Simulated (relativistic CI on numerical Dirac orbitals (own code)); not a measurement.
```
atom Ir  Z=77  charge=3  electrons=74
nucleus A=193  rms_radius_fm=5.4032
hamiltonian dirac-coulomb  breit=on  qed=on  c_scale=1
orbitals kli  potential=per-configuration
slater_scale 0.9
correlation none
mixing on
configurations
  [Xe] 4f14 5d6
  [Xe] 4f13 5d7
end
absorption N6,7 T=80 lorentz=0.45 gauss=0.3
crystal_field D3d 10Dq=33050 Dsigma=1200 Dtau=-100
```

Multiplet model: relativistic Dirac–Coulomb–Breit theory, one configuration a step, Slater integrals scaled by 0.9, 80 K, Voigt broadening (Lorentzian 0.45 eV, Gaussian 0.3 eV full widths), computed with a radial Dirac CI code.

The N₆,₇ X-ray absorption spectrum that results:

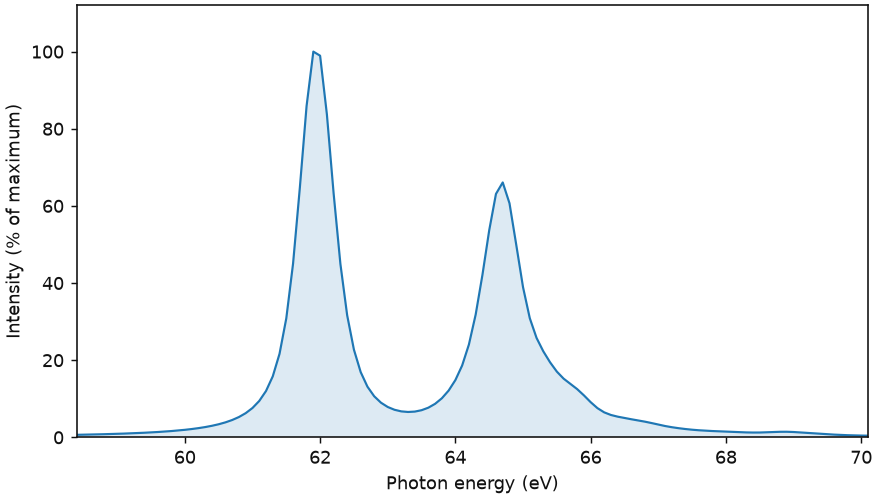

The main maxima lie at 61.9 eV (100) and 64.7 eV (66), heights in % of the largest; the centroid is at 63.4 eV. The ground state has S = 0.20.

Known limits: free-ion energies, so absolute edge positions are off by a few eV from solids.
